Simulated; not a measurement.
# Molecular dynamics, with input and output: H13O6F (part 3 of 3)

The same run, continued: H13O6F (disordered cell, 20 atoms in the cell); DFT r2SCAN, scalar-relativistic, plane waves, PAW, no spin polarisation; cutoff 500 eV, 1×1×1 k-mesh, Fermi–Dirac smearing of 0.02 eV. It belongs to a series of runs on one base structure; here: dynamics from the start.

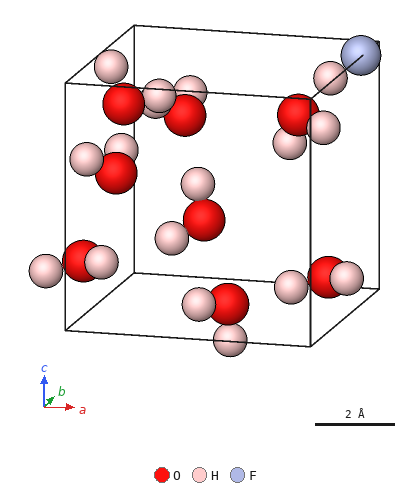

**Figure 1.** The geometry at step 33 of the log (spheres-only view of the cell of the calculation, seen slightly off an axis).

### Trajectory as extended XYZ, continued
```
20
Lattice="6.5281 0.0000 0.0000 0.0000 6.5281 0.0000 0.0000 0.0000 6.5281" Properties=species:S:1:pos:R:3:forces:R:3 step=24 time_fs=12.0 energy=-4430.58303 temperature=163.3
O     1.3304    0.0735    4.2214   -0.3153   0.6441   0.6415
H     1.2541    0.9867    4.6300   -0.0416  -1.0240  -0.4861
H     0.7327   -0.4656    4.7716    0.3894   0.3357  -0.1023
O     0.8447    2.4902    5.4723    0.1538   0.2317  -0.0717
H     0.5254    2.3290    6.4021   -0.0248  -0.2255   0.3042
H     1.6075    3.0658    5.5911   -0.0583   0.0344  -0.0502
O     5.1094    3.8890    5.0956   -1.2944   0.5453  -0.0137
H     4.8159    4.2156    4.2405    0.0075  -0.0135  -0.0807
H     5.8786    3.3412    4.9522    1.1043  -0.8911  -0.2294
O    -0.0146    1.8815    1.3939    1.6045   0.4434   0.1726
H    -0.8398    1.4769    1.1498   -0.9819  -0.5631  -0.1279
H     0.6604    1.1888    1.5658   -0.5729   0.1250  -0.1314
O     3.9174    1.5132    7.1360   -0.4586  -0.7008  -0.2748
H     3.8490    1.6632    6.1877    0.1333   0.1077   0.0573
H     3.3522    0.7194    7.2744    0.1773   0.4682   0.2327
O     1.9520    6.1805    1.6043    0.0214   0.2570   1.1041
H     1.2735    5.6072    1.2351   -0.0808  -0.0419  -0.0616
H     1.7937    6.2189    2.5980    0.0652  -0.0328  -1.0728
F     6.3600    5.4401   -0.1354   -0.0457   0.1273  -0.0244
H     5.7259    4.8431   -0.6348    0.2176   0.1726   0.2146
20
Lattice="6.5281 0.0000 0.0000 0.0000 6.5281 0.0000 0.0000 0.0000 6.5281" Properties=species:S:1:pos:R:3:forces:R:3 step=25 time_fs=12.5 energy=-4430.57665 temperature=161.2
O     1.3298    0.0741    4.2215   -0.0089   0.9816   0.3663
H     1.2516    0.9893    4.6309   -0.0482  -1.1140  -0.4967
H     0.7343   -0.4646    4.7559    0.0887   0.0836   0.1880
O     0.8461    2.4878    5.4703    0.4253   0.4689   0.1811
H     0.5317    2.3421    6.4084   -0.0749  -0.2906   0.1687
H     1.6190    3.0603    5.5966   -0.3091  -0.1475  -0.1672
O     5.1106    3.8894    5.0974   -1.2249   0.4821  -0.0610
H     4.8129    4.2177    4.2433    0.0332  -0.0331  -0.0374
H     5.8833    3.3424    4.9520    1.0092  -0.8091  -0.2160
O    -0.0180    1.8824    1.3935    1.3341   0.4047   0.0932
H    -0.8519    1.4796    1.1501   -0.6536  -0.4569  -0.0520
H     0.6624    1.1957    1.5642   -0.6160   0.0710  -0.1366
O     3.9159    1.5139    7.1346   -0.4305  -0.7432   0.0423
H     3.8529    1.6571    6.1917    0.1281   0.1808  -0.2928
H     3.3533    0.7188    7.2711    0.1547   0.4352   0.2713
O     1.9534    6.1777    1.6049    0.2131   0.4189   1.1469
H     1.2762    5.6124    1.2330   -0.2601  -0.1793  -0.1424
H     1.7924    6.2224    2.5969    0.0528  -0.0528  -1.0410
F     6.3584    5.4403   -0.1339   -0.1673   0.0234  -0.1005
H     5.7164    4.8394   -0.6342    0.3545   0.2762   0.2858
20
Lattice="6.5281 0.0000 0.0000 0.0000 6.5281 0.0000 0.0000 0.0000 6.5281" Properties=species:S:1:pos:R:3:forces:R:3 step=27 time_fs=13.5 energy=-4430.55774 temperature=164.1
O     1.3289    0.0770    4.2216    0.6485   1.3078  -0.3200
H     1.2470    0.9852    4.6278   -0.0793  -0.9190  -0.3614
H     0.7374   -0.4621    4.7247   -0.5381  -0.4556   0.7484
O     0.8489    2.4836    5.4662    0.7345   0.7994   0.7236
H     0.5409    2.3653    6.4213   -0.1321  -0.3984  -0.1697
H     1.6365    3.0505    5.6062   -0.6374  -0.3737  -0.3626
O     5.1124    3.8903    5.1016   -0.7964   0.1480  -0.1704
H     4.8078    4.2229    4.2502    0.0784  -0.0707   0.0052
H     5.8965    3.3369    4.9520    0.5471  -0.4373  -0.1325
O    -0.0251    1.8844    1.3924    0.6424   0.3595  -0.1010
H    -0.8780    1.4816    1.1525    0.0309  -0.2031   0.1015
H     0.6619    1.2096    1.5608   -0.5859  -0.1029  -0.1163
O     3.9126    1.5147    7.1321   -0.2413  -0.5812   0.4705
H     3.8675    1.6465    6.1957    0.1254   0.2662  -0.7848
H     3.3576    0.7224    7.2659   -0.0244   0.1841   0.3432
O     1.9566    6.1722    1.6053    0.5171   0.6077   0.8878
H     1.2776    5.6244    1.2255   -0.4989  -0.3490  -0.2482
H     1.7906    6.2287    2.5854   -0.0079  -0.0771  -0.6982
F     6.3547    5.4407   -0.1312   -0.3147  -0.0924  -0.1848
H     5.7022    4.8345   -0.6344    0.5322   0.3877   0.3698
20
Lattice="6.5281 0.0000 0.0000 0.0000 6.5281 0.0000 0.0000 0.0000 6.5281" Properties=species:S:1:pos:R:3:forces:R:3 step=29 time_fs=14.5 energy=-4430.53613 temperature=169.2
O     1.3285    0.0819    4.2215    0.9578   0.9339  -0.7992
H     1.2416    0.9731    4.6227   -0.1347  -0.3616  -0.0802
H     0.7342   -0.4639    4.7000   -0.7912  -0.6649   0.9521
O     0.8525    2.4799    5.4623    0.6920   0.9220   1.1253
H     0.5433    2.3848    6.4299   -0.1276  -0.4786  -0.4568
H     1.6466    3.0399    5.6082   -0.6848  -0.3965  -0.4527
O     5.1136    3.8913    5.1055   -0.1221  -0.3591  -0.2576
H     4.8030    4.2269    4.2572    0.1221  -0.1015  -0.0021
H     5.9167    3.3264    4.9549   -0.1306   0.0835  -0.0256
O    -0.0330    1.8865    1.3913   -0.2170   0.5150  -0.3274
H    -0.9035    1.4813    1.1562    0.6019   0.0392   0.2206
H     0.6514    1.2248    1.5582   -0.2906  -0.4597  -0.0330
O     3.9095    1.5150    7.1305   -0.0610  -0.2969   0.3007
H     3.8883    1.6364    6.1893    0.1412   0.2352  -0.6460
H     3.3609    0.7260    7.2615   -0.2092  -0.0724   0.3808
O     1.9607    6.1661    1.6058    0.6625   0.5661   0.1443
H     1.2763    5.6318    1.2169   -0.5197  -0.3411  -0.2527
H     1.7881    6.2345    2.5646   -0.1177  -0.0611   0.0203
F     6.3516    5.4406   -0.1288   -0.3452  -0.1184  -0.1968
H     5.6972    4.8300   -0.6344    0.5739   0.4170   0.3861
20
Lattice="6.5281 0.0000 0.0000 0.0000 6.5281 0.0000 0.0000 0.0000 6.5281" Properties=species:S:1:pos:R:3:forces:R:3 step=31 time_fs=15.5 energy=-4430.50384 temperature=168.9
O     1.3288    0.0876    4.2198    0.7043  -0.0442  -0.8492
H     1.2351    0.9605    4.6191   -0.1988   0.2849   0.2293
H     0.7215   -0.4708    4.6840   -0.4700  -0.3566   0.6934
O     0.8571    2.4768    5.4584    0.4409   0.9157   1.3955
H     0.5414    2.4032    6.4340   -0.0805  -0.5490  -0.6721
H     1.6536    3.0279    5.6051   -0.5520  -0.3000  -0.4715
O     5.1143    3.8914    5.1094    0.4516  -0.7987  -0.1619
H     4.7959    4.2292    4.2681    0.1209  -0.0907  -0.1551
H     5.9354    3.3165    4.9600   -0.6602   0.4887   0.0214
O    -0.0410    1.8897    1.3902   -0.8376   0.7018  -0.4875
H    -0.9226    1.4829    1.1586    0.8983   0.1959   0.2770
H     0.6350    1.2333    1.5559    0.0341  -0.7612   0.0501
O     3.9067    1.5158    7.1292   -0.0126  -0.1681  -0.2138
H     3.9110    1.6288    6.1760    0.1169   0.1180  -0.0738
H     3.3584    0.7275    7.2625   -0.2288  -0.0883   0.3242
O     1.9652    6.1600    1.6069    0.5231   0.2309  -1.0063
H     1.2692    5.6322    1.2097   -0.2082  -0.0925  -0.0938
H     1.7848    6.2390    2.5415   -0.2710   0.0090   0.9851
F     6.3487    5.4397   -0.1268   -0.2594  -0.0387  -0.1308
H     5.6991    4.8301   -0.6325    0.4893   0.3433   0.3396
20
Lattice="6.5281 0.0000 0.0000 0.0000 6.5281 0.0000 0.0000 0.0000 6.5281" Properties=species:S:1:pos:R:3:forces:R:3 step=33 time_fs=16.5 energy=-4430.46842 temperature=147.7
O     1.3296    0.0936    4.2175    0.1196  -1.1265  -0.6077
H     1.2260    0.9541    4.6159   -0.2642   0.7216   0.4611
H     0.7069   -0.4843    4.6770    0.1865   0.2751   0.2121
O     0.8620    2.4747    5.4550   -0.0020   0.7261   1.4257
H     0.5408    2.4195    6.4309   -0.0596  -0.6109  -0.7245
H     1.6562    3.0126    5.5962   -0.1570  -0.0380  -0.4227
O     5.1152    3.8901    5.1129    0.7101  -1.0045  -0.0072
H     4.7910    4.2307    4.2791    0.0872  -0.0677  -0.3362
H     5.9441    3.3109    4.9642   -0.8811   0.6656   0.0096
O    -0.0493    1.8934    1.3891   -0.9331   0.7878  -0.4925
H    -0.9298    1.4834    1.1642    0.8226   0.2339   0.2401
H     0.6176    1.2336    1.5541    0.2170  -0.8490   0.0911
O     3.9045    1.5176    7.1276   -0.0416  -0.1813  -0.8010
H     3.9343    1.6254    6.1599    0.0366  -0.0316   0.6370
H     3.3554    0.7260    7.2673   -0.1373   0.0678   0.1952
O     1.9701    6.1534    1.6077    0.2643  -0.1606  -1.9638
H     1.2592    5.6310    1.2025    0.2088   0.2113   0.1368
H     1.7797    6.2485    2.5246   -0.4113   0.0792   1.7063
F     6.3459    5.4382   -0.1240   -0.0959   0.1287  -0.0101
H     5.7034    4.8376   -0.6278    0.3304   0.1730   0.2505
20
Lattice="6.5281 0.0000 0.0000 0.0000 6.5281 0.0000 0.0000 0.0000 6.5281" Properties=species:S:1:pos:R:3:forces:R:3 step=35 time_fs=17.5 energy=-4430.47616 temperature=139.1
O     1.3293    0.0978    4.2144   -0.4437  -1.7712  -0.2474
H     1.2114    0.9544    4.6144   -0.2863   0.7702   0.5084
H     0.6945   -0.5009    4.6733    0.7822   0.8649  -0.2112
O     0.8656    2.4730    5.4522   -0.2997   0.5511   1.1722
H     0.5419    2.4325    6.4177   -0.1065  -0.6593  -0.5139
H     1.6572    3.0010    5.5854    0.2146   0.1836  -0.3670
O     5.1169    3.8877    5.1158    0.5257  -0.8718   0.0098
H     4.7830    4.2330    4.2865    0.1456  -0.1405  -0.3034
H     5.9425    3.3130    4.9714   -0.7921   0.5967  -0.1085
O    -0.0578    1.8975    1.3877   -0.3360   0.6888  -0.2997
H    -0.9266    1.4859    1.1750    0.3686   0.1040   0.1137
H     0.6044    1.2261    1.5527    0.1019  -0.6018   0.0521
O     3.9035    1.5200    7.1250   -0.0893  -0.2680  -0.8681
H     3.9582    1.6212    6.1545   -0.0339  -0.0900   0.7912
H     3.3561    0.7237    7.2693   -0.0610   0.2089   0.0973
O     1.9750    6.1475    1.6076   -0.0776  -0.3136  -1.7353
H     1.2487    5.6357    1.1976    0.4913   0.3818   0.2973
H     1.7721    6.2594    2.5275   -0.3424   0.0501   1.3333
F     6.3421    5.4368   -0.1209    0.1430   0.3663   0.1658
H     5.7097    4.8476   -0.6202    0.0956  -0.0503   0.1134
20
Lattice="6.5281 0.0000 0.0000 0.0000 6.5281 0.0000 0.0000 0.0000 6.5281" Properties=species:S:1:pos:R:3:forces:R:3 step=36 time_fs=18.0 energy=-4430.49198 temperature=147.8
O     1.3289    0.0992    4.2130   -0.6051  -1.7873  -0.0907
H     1.2043    0.9578    4.6149   -0.2722   0.6214   0.4482
H     0.6921   -0.5075    4.6710    0.9339   1.0288  -0.3199
O     0.8669    2.4720    5.4512   -0.2810   0.5434   0.9732
H     0.5412    2.4361    6.4089   -0.1297  -0.6622  -0.3353
H     1.6599    2.9977    5.5788    0.2436   0.1906  -0.3410
O     5.1176    3.8866    5.1174    0.3289  -0.7224  -0.0431
H     4.7783    4.2345    4.2888    0.2064  -0.2067  -0.2118
H     5.9395    3.3160    4.9754   -0.6802   0.5093  -0.1840
O    -0.0617    1.8997    1.3874    0.1282   0.5516  -0.1665
H    -0.9235    1.4875    1.1816    0.0820   0.0069   0.0415
H     0.6005    1.2199    1.5517   -0.0608  -0.3654   0.0046
O     3.9032    1.5212    7.1234   -0.1110  -0.3112  -0.7248
H     3.9707    1.6179    6.1558   -0.0556  -0.0933   0.6789
H     3.3575    0.7230    7.2701   -0.0411   0.2530   0.0609
O     1.9774    6.1445    1.6070   -0.2789  -0.2962  -1.2516
H     1.2442    5.6392    1.1949    0.5853   0.4271   0.3570
H     1.7669    6.2659    2.5354   -0.2339  -0.0142   0.8067
F     6.3403    5.4362   -0.1193    0.2650   0.4877   0.2552
H     5.7126    4.8528   -0.6167   -0.0240  -0.1609   0.0425
20
Lattice="6.5281 0.0000 0.0000 0.0000 6.5281 0.0000 0.0000 0.0000 6.5281" Properties=species:S:1:pos:R:3:forces:R:3 step=38 time_fs=19.0 energy=-4430.49948 temperature=161.7
O     1.3277    0.1009    4.2102   -0.7478  -1.2348   0.2062
H     1.1881    0.9721    4.6165   -0.1768  -0.0055   0.1682
H     0.6919   -0.5138    4.6642    0.9893   1.1065  -0.3674
O     0.8698    2.4695    5.4498    0.0971   0.7026   0.4913
H     0.5394    2.4413    6.3903   -0.1701  -0.6430   0.1105
H     1.6741    2.9923    5.5629   -0.0393  -0.0058  -0.2958
O     5.1186    3.8849    5.1210   -0.1346  -0.3844  -0.1894
H     4.7723    4.2390    4.2917    0.3415  -0.3510   0.0125
H     5.9316    3.3222    4.9846   -0.4029   0.3011  -0.3392
O    -0.0695    1.9042    1.3872    1.0751   0.2929   0.0906
H    -0.9176    1.4922    1.1935   -0.5300  -0.2110  -0.0977
H     0.5909    1.2056    1.5518   -0.3707   0.1114  -0.0935
O     3.9024    1.5236    7.1192   -0.1895  -0.4166  -0.2311
H     3.9920    1.6097    6.1620   -0.0577  -0.0722   0.2294
H     3.3595    0.7221    7.2716   -0.0053   0.3309   0.0068
O     1.9823    6.1379    1.6051   -0.5803  -0.1033  -0.0512
H     1.2410    5.6448    1.1916    0.6134   0.4105   0.3805
H     1.7531    6.2803    2.5561    0.0405  -0.1884  -0.3678
F     6.3371    5.4348   -0.1164    0.5207   0.7380   0.4467
H     5.7191    4.8614   -0.6100   -0.2726  -0.3779  -0.1097
20
Lattice="6.5281 0.0000 0.0000 0.0000 6.5281 0.0000 0.0000 0.0000 6.5281" Properties=species:S:1:pos:R:3:forces:R:3 step=40 time_fs=20.0 energy=-4430.47139 temperature=145.5
O     1.3258    0.1014    4.2079   -0.6520  -0.2892   0.3551
H     1.1692    0.9893    4.6192   -0.0243  -0.6913  -0.1587
H     0.6989   -0.5110    4.6583    0.7466   0.8553  -0.2194
O     0.8720    2.4677    5.4498    0.4690   0.7733  -0.2241
H     0.5360    2.4416    6.3697   -0.2433  -0.5909   0.7253
H     1.6872    2.9855    5.5431   -0.2747  -0.1513  -0.1956
O     5.1200    3.8825    5.1254   -0.6826  -0.0044  -0.2558
H     4.7723    4.2388    4.2939    0.4054  -0.4231   0.1476
H     5.9217    3.3306    4.9925    0.0280  -0.0185  -0.4724
O    -0.0755    1.9079    1.3870    1.3819   0.1407   0.1880
H    -0.9166    1.4917    1.2001   -0.8257  -0.2532  -0.1542
H     0.5750    1.1952    1.5510   -0.3797   0.3064  -0.1146
O     3.9013    1.5252    7.1146   -0.2793  -0.4970   0.3639
H     4.0106    1.5985    6.1697   -0.0200  -0.0446  -0.3361
H     3.3587    0.7235    7.2738    0.0142   0.3708  -0.0294
O     1.9877    6.1303    1.6024   -0.4980   0.3051   1.0885
H     1.2445    5.6555    1.1955    0.2753   0.1454   0.1528
H     1.7395    6.2925    2.5738    0.3020  -0.3326  -1.2283
F     6.3341    5.4337   -0.1131    0.6426   0.8655   0.5374
H     5.7213    4.8652   -0.6061   -0.3853  -0.4666  -0.1700
```

The run was set up as follows.

### The input
```yaml
crystal:
  lattice:
    - [6.528084, 0.0, 0.0]
    - [0.0, 6.528084, 0.0]
    - [0.0, 0.0, 6.528084]
  atoms:
    - { symbol: O, position: [0.20350408, 0.00558167, 0.64957947] }
    - { symbol: H, position: [0.19034001, 0.14955244, 0.6844504] }
    - { symbol: H, position: [0.13055118, -0.06097144, 0.76028793] }
    - { symbol: O, position: [0.12250033, 0.38994093, 0.84287176] }
    - { symbol: H, position: [0.08511024, 0.34844713, 0.98676396] }
    - { symbol: H, position: [0.21450187, 0.50369799, 0.85999665] }
    - { symbol: O, position: [0.7776169, 0.59423459, 0.77447433] }
    - { symbol: H, position: [0.7555915, 0.64144527, 0.63655553] }
    - { symbol: H, position: [0.89548369, 0.49796456, 0.76985712] }
    - { symbol: O, position: [0.00815608, 0.2824798, 0.2102254] }
    - { symbol: H, position: [-0.13058763, 0.23422488, 0.18507909] }
    - { symbol: H, position: [0.09312908, 0.16297047, 0.23718394] }
    - { symbol: O, position: [0.603957, 0.22932158, 1.09762383] }
    - { symbol: H, position: [0.57265547, 0.2832652, 0.96434781] }
    - { symbol: H, position: [0.49727183, 0.12926736, 1.12770764] }
    - { symbol: O, position: [0.29665748, 0.95443679, 0.24454154] }
    - { symbol: H, position: [0.20584408, 0.85897694, 0.17677842] }
    - { symbol: H, position: [0.27140141, 0.94287936, 0.39190991] }
    - { symbol: F, position: [0.98116975, 0.83324066, -0.02469747] }
    - { symbol: H, position: [0.88243724, 0.74269931, -0.09991507] }
basis:
  ecutwfc: 500.0
kpoints:
  mp_grid: { grid: [1, 1, 1] }
hamiltonian:
  xc: r2scan
scf:
  occupations: { method: fermi_dirac, width: 0.02 }
  lower_state_search: "off"
md:
  timestep: 0.5
  n_steps: 40
  ensemble: nvt_langevin
  temperature: 250.0
  initial_velocities: maxwell_boltzmann
  seed: 982638
  friction: 0.02
```

Run as:
```bash
dft run input.yaml --threads 1 --pin off --max-ram 3072MiB --backend cpu --events-out ev --progress --plain --runs-dir out
```

### Results in brief

| quantity | value |
| --- | --- |
| outcome | finished |
| mean temperature over the second half | 161 K |
| trajectory | 40 steps, 20 fs |
| ensemble | nvt_langevin |
| temperature in the input | 250.0 K |
| time step | 0.5 fs |
| electrons treated | 56 |
| potential energy (free energy of the electrons) (last step) | −4430.4714 eV |
| Fermi energy (last step) | −1.586 eV |
| largest force (length of the vector) (last step) | 1.402 eV/Å |
| hardware | 1 thread of Intel Xeon @ 2.50GHz (Skylake/Cascade Lake), 16 GiB of memory available, shared host |
| wall time | 10 min |
| peak memory | 0.87 GiB |

### Notes

The k-point mesh may be coarse for a cell of this size, so the results may not be converged. So short a trajectory is not equilibrated. The logged temperature at the start can lie below the typed one, since it is counted over all degrees of freedom. The mean temperature stays far from the 250 K of the thermostat over the second half: the run isn't equilibrated.
